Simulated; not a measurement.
C₅H₉AlO

The calculation's input:

```
crystal:
  periodic: [false, false, false]
  atoms:
    - {symbol: C, position_ang: [1.841446, 1.733004, -2.023213]}
    - {symbol: C, position_ang: [1.617460, 0.760541, -1.116577]}
    - {symbol: C, position_ang: [1.431161, -0.236222, 2.200505]}
    - {symbol: C, position_ang: [4.074301, 3.821865, 0.216693]}
    - {symbol: C, position_ang: [2.993403, 3.721792, 1.006507]}
    - {symbol: Al, position_ang: [1.828439, 1.042577, 0.794146]}
    - {symbol: O, position_ang: [2.358027, 2.590406, 1.333732]}
    - {symbol: H, position_ang: [1.697321, 1.581098, -3.102630]}
    - {symbol: H, position_ang: [2.185385, 2.734020, -1.729428]}
    - {symbol: H, position_ang: [1.279636, -0.208411, -1.519091]}
    - {symbol: H, position_ang: [2.343498, -0.507010, 2.760455]}
    - {symbol: H, position_ang: [0.733370, 0.189781, 2.941948]}
    - {symbol: H, position_ang: [0.987413, -1.171452, 1.822262]}
    - {symbol: H, position_ang: [4.529267, 2.942408, -0.250478]}
    - {symbol: H, position_ang: [4.524856, 4.799617, 0.035962]}
    - {symbol: H, position_ang: [2.559173, 4.616275, 1.478909]}
basis:
  gaussian:
    orbitals: def2-SVPD
hamiltonian:
  xc: pbe0
output:
  forces: true
  orbitals: {seedname: orbitals}
```

Run with:

```sh
dft run input.yaml --threads 2 --pin off --max-ram 5220MiB --events-out events.jsonl --progress --plain --runs-dir runs
```

Geometry: r2SCAN-D4/def2-SVP.

Theory: isolated molecule in a Gaussian basis; Kohn-Sham density functional theory, functional PBE0.

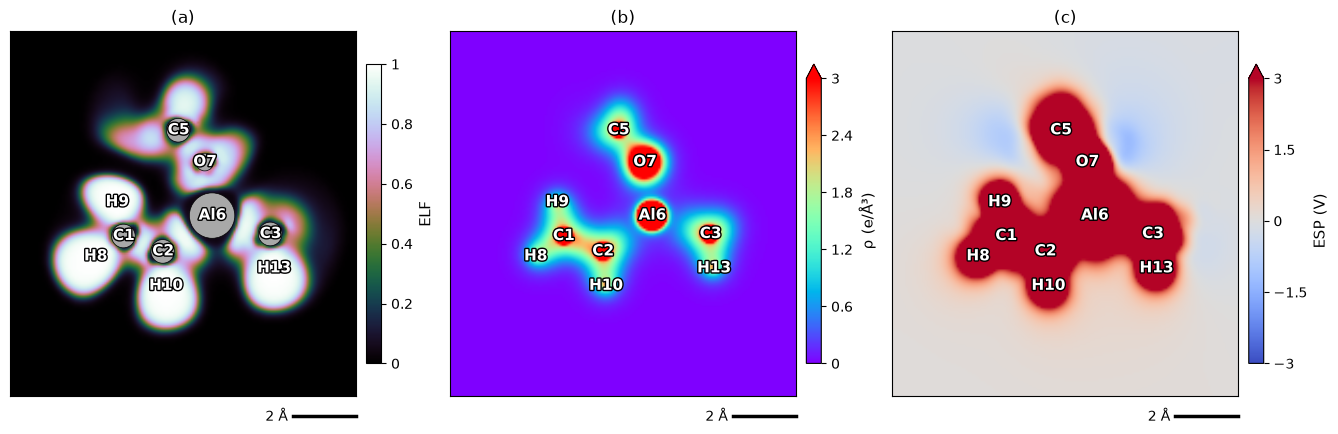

Figure 1. (a) ELF; (b) electron density; (c) molecular electrostatic potential on the plane of atoms C2, Al6 and C3. Grey discs cover the atomic cores in the ELF map.

Question: What do the fields say about this system?

Answer: The section cuts through C, Al, O and H sites. C–O (1.34 Å): the density is about 2.4 e/Å³ at the midpoint; the ELF peaks at about 0.90 between the atoms (a shared but strongly polarised pair). C–C (1.35 Å): ρ is about 2.2 e/Å³ halfway; the ELF peaks at about 0.95 between the atoms: localised, covalent bonding. Al–O (1.72 Å): ρ at the midpoint is about 0.75 e/Å³; the ELF peaks at about 0.85 in the valence shell of O, 0.6 Å from its nucleus, and is about 0.30 at the midpoint. C–Al (1.94 Å): ρ is about 0.74 e/Å³ halfway; the ELF peaks at about 0.95 between the atoms: a polar covalent bond. C–H (1.10 Å): the density is about 2 e/Å³ at the midpoint; the ELF climbs to about 1 towards the hydrogen, as it does in any bond to H: a covalent bond by its length. The ELF also peaks beside O7, away from the bonds: lone-pair regions. In this plane, outside the dense part of the molecule, the potential is most negative (−1.3 V) near O7.

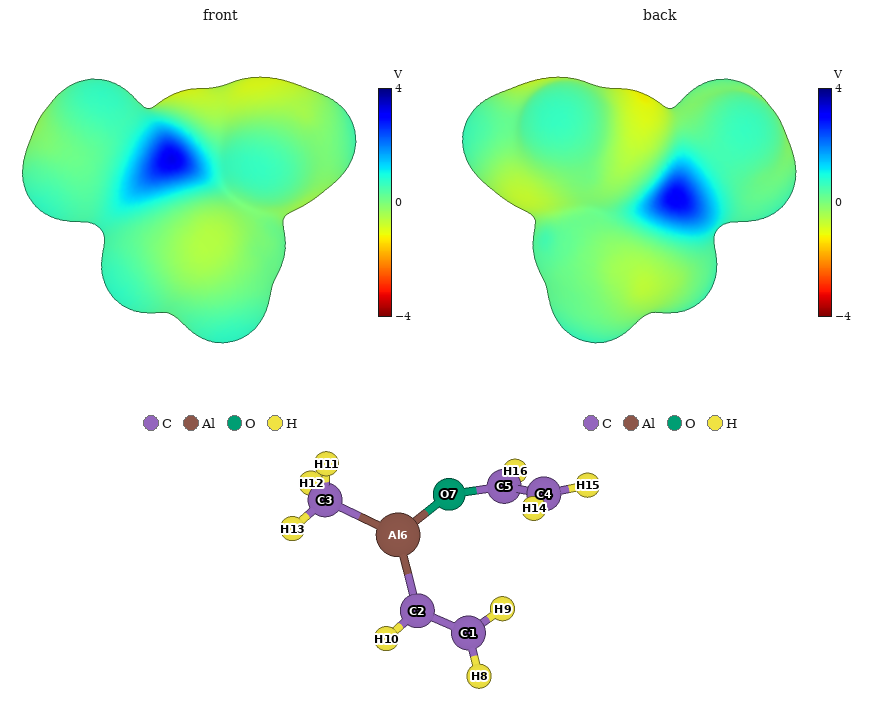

Figure 2. The electrostatic potential painted on the density surface at 0.002 e/bohr³, seen from the front and from behind; the colour scale runs from red (negative) to blue (positive). The bare structure is drawn below in the same view.

Question: Describe the electrostatic potential map.

Answer: The most negative region (about −1.1 V) lies over O7, the most positive (about +3.0 V) over Al6. O7 is a likely acceptor of a hydrogen bond.

Question: How polar is the molecule by this calculation?

Answer: Its dipole moment is 1.14 D.

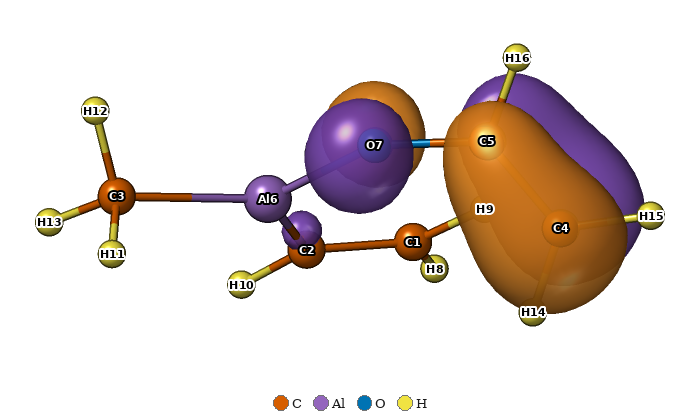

Figure 3. The HOMO at ±0.15 Å⁻³ᐟ² (orange and purple are the two phases), seen from one side.

Question: Describe this orbital and give its energy.

Answer: Its weight (Hirshfeld) is mainly on C4 (about 40 %), C5 (about 25 %) and O7 (about 20 %). Its energy is −6.55 eV.

Cost: the run behind this (16 atoms in its input) took 23 s on 2 threads of Intel Xeon at 2.5 GHz (Skylake/Cascade Lake). The host was shared, so the time is rough. The program was a development build.
